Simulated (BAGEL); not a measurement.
# C2HF2 (SMILES F/[C]=C\F) at ROHF/def2-SVPD (density fitting with qzvpp-jkfit)

What is the energy change on altering one bond length of C2HF2 at ROHF/def2-SVPD (density fitting with qzvpp-jkfit)? 

The calculation is run with BAGEL 1.2.2.

1 further run of the same task is left out (set aside as unsound or not needed).

### Step 1. The molecule

C2HF2: 5 atoms, total charge 0, spin state doublet. As SMILES, `F/[C]=C\F`. The shape is that of a PBE0-D4/def2-TZVP optimisation.

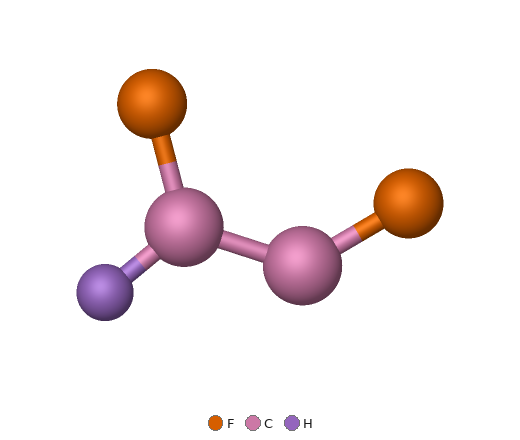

Viewed from a chosen angle; fluorine orange, carbon pink, hydrogen purple.

### Step 2. A single-point energy at ROHF/def2-SVPD (density fitting with qzvpp-jkfit)

Input file input.json:

```json
{ "bagel" : [

{
  "title" : "molecule",
  "basis" : "def2-svpd.json",
  "df_basis" : "qzvpp-jkfit",
  "angstrom" : true,
  "geometry" : [
    { "atom" : "F", "xyz" : [      -1.049400,       0.476000,      -1.486200 ] },
    { "atom" : "C", "xyz" : [      -0.104000,      -0.180300,      -0.893200 ] },
    { "atom" : "C", "xyz" : [       0.314100,      -0.175100,       0.351300 ] },
    { "atom" : "F", "xyz" : [      -0.242000,       0.599600,       1.294700 ] },
    { "atom" : "H", "xyz" : [       1.131100,      -0.793900,       0.692000 ] }
  ]
},

{ "title" : "rohf", "nopen" : 1 },

{ "title" : "print", "file" : "orbitals.molden", "orbitals" : true }

]}
```

The basis set def2-SVPD is read from a file made from the Basis Set Exchange's data (not shown).

Started as:

```console
BAGEL_NUM_THREADS=1 BAGEL input.json > input.out
```

Output:

```text
* using 1 threads per process

  ===============================================================
  ===============================================================

  *** Geometry ***

  { "atom" : "F", "xyz" : [     -1.983079,      0.899510,     -2.808511 ] },
  { "atom" : "C", "xyz" : [     -0.196532,     -0.340718,     -1.687903 ] },
  { "atom" : "C", "xyz" : [      0.593563,     -0.330891,      0.663861 ] },
  { "atom" : "F", "xyz" : [     -0.457314,      1.133080,      2.446628 ] },
  { "atom" : "H", "xyz" : [      2.137469,     -1.500254,      1.307690 ] },

  Number of auxiliary basis functions:      322

  Since a DF basis is specified, we compute 2- and 3-index integrals:
    o Being stored without compression. Storage requirement is 0.023 GB

  Number of basis functions:       94
  Number of electrons      :       31

    * METHOD: MOLECULE                             0.11

  *** Open-shell HF ***

  === Nuclear Repulsion ===
   105.1722879601

      * DIIS with orbital gradients will be used.

  === ROHF iteration (def2-svpd.json) ===
      0       -274.56330801          0.04543636           0.07
      1       -274.72630301          0.03677479           0.07
      2       -274.80311819          0.02316721           0.07
      3       -274.86334213          0.00197840           0.07
      4       -274.86440482          0.00064112           0.07
      5       -274.86464865          0.00026436           0.08
      6       -274.86470401          0.00006740           0.07
      7       -274.86472215          0.00001881           0.07
      8       -274.86472600          0.00000831           0.07
      9       -274.86472679          0.00000316           0.07
     10       -274.86472695          0.00000117           0.07
     11       -274.86472708          0.00000050           0.08
     12       -274.86472711          0.00000018           0.07
     13       -274.86472712          0.00000008           0.07
     14       -274.86472713          0.00000004           0.08
     15       -274.86472713          0.00000002           0.07
     16       -274.86472713          0.00000001           0.07
    * SCF iteration converged.

    * S^2 (ROHF) is 0.7500

    * Permanent dipole moment:
           (   -0.501037,     0.469700,     0.090981) a.u.

    * METHOD: ROHF                                 1.34

    * METHOD: PRINT                                0.02

  ===============================================================
```

It took 1.6 s on 1 thread of Arm Neoverse V1, shared host; peak memory 0.087 GiB.

### Step 3. The distorted shape at the same level

Input file input.json:

```json
{ "bagel": [

{
  "title": "molecule",
  "basis": "def2-svpd.json",
  "df_basis": "qzvpp-jkfit",
  "angstrom": "true",
  "geometry": [
    { "atom": "F", "xyz": [   -1.522101,    0.804151,   -1.782701 ] },
    { "atom": "C", "xyz": [   -0.104000,   -0.180300,   -0.893200 ] },
    { "atom": "C", "xyz": [    0.314100,   -0.175100,    0.351300 ] },
    { "atom": "F", "xyz": [   -0.242000,    0.599600,    1.294700 ] },
    { "atom": "H", "xyz": [    1.131100,   -0.793900,    0.692000 ] }
  ]
},
{
  "title": "rohf",
  "nopen": 1
},
{
  "title": "print",
  "file": "orbitals.molden",
  "orbitals": "true"
}

]}
```

The basis set def2-SVPD is read from a file made from the Basis Set Exchange's data (not shown).

Started as:

```console
BAGEL_NUM_THREADS=1 BAGEL input.json > input.out
```

Output:

```text
* using 1 threads per process

  ===============================================================
  ===============================================================

  *** Geometry ***

  { "atom" : "F", "xyz" : [     -2.876354,      1.519625,     -3.368817 ] },
  { "atom" : "C", "xyz" : [     -0.196532,     -0.340718,     -1.687903 ] },
  { "atom" : "C", "xyz" : [      0.593563,     -0.330891,      0.663861 ] },
  { "atom" : "F", "xyz" : [     -0.457314,      1.133080,      2.446628 ] },
  { "atom" : "H", "xyz" : [      2.137469,     -1.500254,      1.307690 ] },

  Number of auxiliary basis functions:      322

  Since a DF basis is specified, we compute 2- and 3-index integrals:
    o Being stored without compression. Storage requirement is 0.023 GB

  Number of basis functions:       94
  Number of electrons      :       31

    * METHOD: MOLECULE                             0.11

  *** Open-shell HF ***

  === Nuclear Repulsion ===
    93.2099988919

      * DIIS with orbital gradients will be used.

  === ROHF iteration (def2-svpd.json) ===
      0       -274.23329632          0.05618741           0.07
      1       -273.94997895          0.08544201           0.07
      2       -274.13632180          0.06355849           0.07
      3       -274.71870687          0.00499094           0.07
      4       -274.72462910          0.00193935           0.07
      5       -274.72664617          0.00109478           0.07
      6       -274.72752239          0.00064601           0.07
      7       -274.72794604          0.00039404           0.07
      8       -274.72814833          0.00019744           0.08
      9       -274.72826504          0.00014368           0.07
     10       -274.72826935          0.00004957           0.07
     11       -274.72830644          0.00001742           0.07
     12       -274.72831734          0.00000874           0.07
     13       -274.72831960          0.00000500           0.07
     14       -274.72831980          0.00000247           0.07
     15       -274.72832055          0.00000133           0.07
     16       -274.72832053          0.00000081           0.07
     17       -274.72832062          0.00000038           0.07
     18       -274.72832066          0.00000019           0.07
     19       -274.72832069          0.00000008           0.07
     20       -274.72832072          0.00000004           0.07
     21       -274.72832072          0.00000002           0.07
     22       -274.72832073          0.00000001           0.07
     23       -274.72832073          0.00000001           0.07
    * SCF iteration converged.

    * S^2 (ROHF) is 0.7500

    * Permanent dipole moment:
           (   -1.500822,     1.059155,    -0.883882) a.u.

    * METHOD: ROHF                                 1.87

    * METHOD: PRINT                                0.02

  ===============================================================
```

Run time: 2.2 s. Hardware: 1 thread of Arm Neoverse V1, shared host; peak memory 0.087 GiB.

### Step 4. Results

Level: ROHF/def2-SVPD (density fitting with qzvpp-jkfit).

| quantity | value |
| --- | --- |
| first shape: total energy | -274.86473 Eh |
| first shape: dipole moment | 1.76 D |
| first shape: ⟨S²⟩ | 0.750 |
| distorted shape: total energy | -274.72832 Eh |
| distorted shape: dipole moment | 5.18 D |
| distorted shape: ⟨S²⟩ | 0.750 |
| energy change with the F1–C2 bond stretched from 1.295 to 1.942 Å | 3.712 eV |

With the F1–C2 bond stretched from 1.295 to 1.942 Å the energy rises by 3.71 eV (86 kcal/mol). The first shape isn't relaxed at this level, so the change isn't measured from a minimum.
